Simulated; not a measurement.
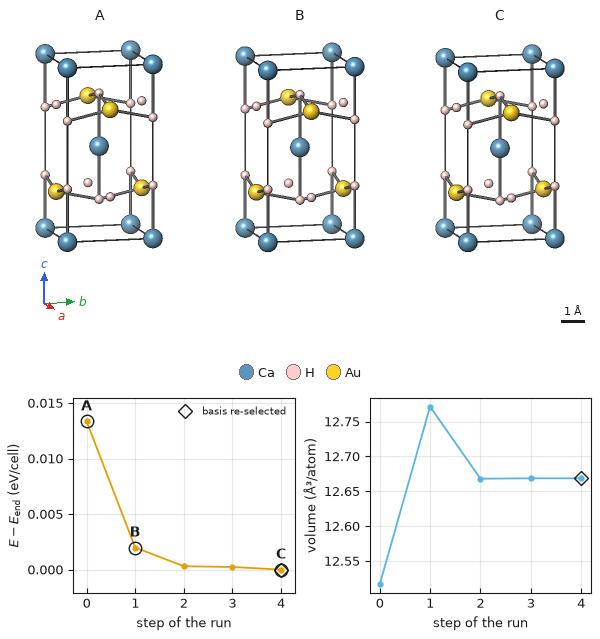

Frames of a relaxation of solid CaH3Au (built on the LaGa3Cu-119 type type), marked on the history of the run. Style: ball-and-stick. Shown: the conventional cell (2 times the calculation's cell), slightly off an axis. Lengths and directions refer to the drawn axes.

The calculation used an electronic-structure code, DFT, r2SCAN+rVV10, plane waves, PAW. (plane-wave cutoff 500 eV; k-point mesh 8 × 8 × 8; occupations fermi dirac; smearing width 0.03 eV; no spin polarisation; cell and atoms relaxed; force threshold 0.01 eV/Å; at most 120 steps)

**What happens along the run?**

After 3 accepted moves (4 points after the start) the energy has fallen by 13.3 meV per cell of the calculation. The largest force component goes from 0.034 to 0.0064 eV/Å. The pressure goes from 0.88 to 0.01 GPa. At 1 point the geometry stayed and the basis and grid were re-selected for the new cell (energy shift of 0.2 meV per cell of the calculation at most each time). The largest moves relative to the cell, 0.025 Å, are those of H atoms. Au and Ca stay in place. Cell: a = b 3.971 → 4.041 Å (+1.8 %), c 7.937 → 7.757 Å (−2.3 %). Volume +1.2 %. Among the contacts that change: Au–H 2.033 → 2.070 Å, Ca–H 2.420 → 2.390 Å, Au–Ca 2.807 → 2.801 Å. The space group stays I-4m2 (No. 119). The run took 2.6 min on 2 threads of Intel(R) Xeon(R) Processor @ 2.50GHz (Skylake/Cascade Lake), on a shared host, peak memory 0.74 GiB. From step 0 to 1: H atoms move most (0.02 Å), volume +2.0 %, energy −11.4 meV per cell of the calculation. From step 1 to 4: volume −0.8 %, energy −2.0 meV per cell of the calculation.

```tsv
step	E − E(0), meV/atom	largest force component, eV/Å	pressure, GPa	volume, Å³/atom	note
0	0.00	0.0344	0.88	12.516	
1	-2.27	0.0117	-0.50	12.771	
2	-2.61	0.0106	0.07	12.668	
3	-2.62	0.0065	0.01	12.669	
4	-2.67	0.0064	0.01	12.669	same geometry, new basis
```
